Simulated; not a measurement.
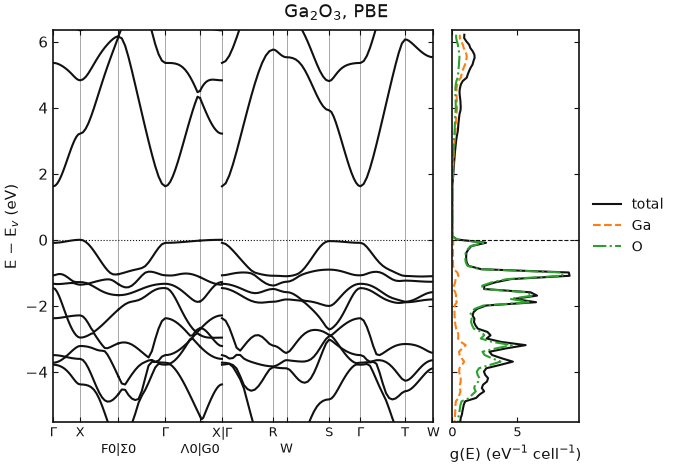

Band structure and density of states. Energies are counted from the top of the valence band. The partial curves are projected on Löwdin-orthogonalised atomic shells.

Structure: Ga₂O₃, space group Imm2, 5 atoms in the cell.

Computed with an electronic-structure code: DFT PBE, scalar-relativistic, plane waves, PAW, no spin polarisation, 10×10×10 k mesh, 420 eV cutoff.

> Metal, semiconductor or insulator, and what is the gap?

The bands leave a gap. The gap along this path is 1.62 eV and indirect, from the valence-band top at X to the conduction-band bottom at Γ; the smallest direct gap is 1.71 eV, at Γ.

> What are the direct gaps at T, S and X?

The direct gaps are 7.16 eV at T, 3.96 eV at S and 3.21 eV at X.

> How much do the top valence band and the lowest conduction band disperse along the path?

The top valence band spans 1.1 eV and the lowest conduction band 4.5 eV.

> Where is the tallest peak in the window, and which states make it?

The tallest peak in the window is at −1.1 eV; by projected weight it is O almost alone.

> How many bands meet at the valence-band top?

The top valence level at X is a single band, not degenerate (spin aside).

The structure is an invented one, so it need not be a known or stable phase.

Timing: the PBE single point behind this (5 atoms in its input) took 4.2 min (wall time) on one thread of Intel Xeon Platinum 8259CL (Skylake/Cascade Lake), with a peak memory of 0.97 GiB. Command: `dft run input.yaml --threads 1 --pin off --max-ram 3072MiB --backend cpu --events-out ev --progress --plain --runs-dir out`. The host was shared, and the program was a development build.
